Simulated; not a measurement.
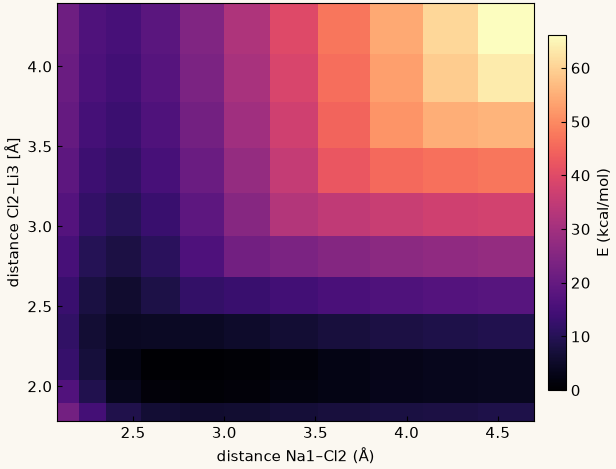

Energy landscape of the system Na + ClLi, spin multiplicity 2. Coordinates scanned: (1) distance Na1–Cl2; (2) distance Cl2–Li3. Nothing is relaxed (the angle Na1–Cl2–Li3 is fixed at 180 degrees). Grid: 11 × 11 points. Energies are in kcal/mol, from the lowest grid point. Method: UHF/def2-TZVPD.

In the figure: one coloured cell a grid point. 

**Describe this landscape.**

The lowest grid point is at distance Na1–Cl2 = 2.873 Å, distance Cl2–Li3 = 2.136 Å. No other kind of well shows on this grid. The highest grid point, distance Na1–Cl2 = 4.544 Å, distance Cl2–Li3 = 4.240 Å, lies 66.2 kcal/mol above the lowest.

Time for the 121 points that were run: 5.4 min on 1 thread of Intel(R) Xeon(R) Platinum 8488C (Sapphire Rapids) (shared host).
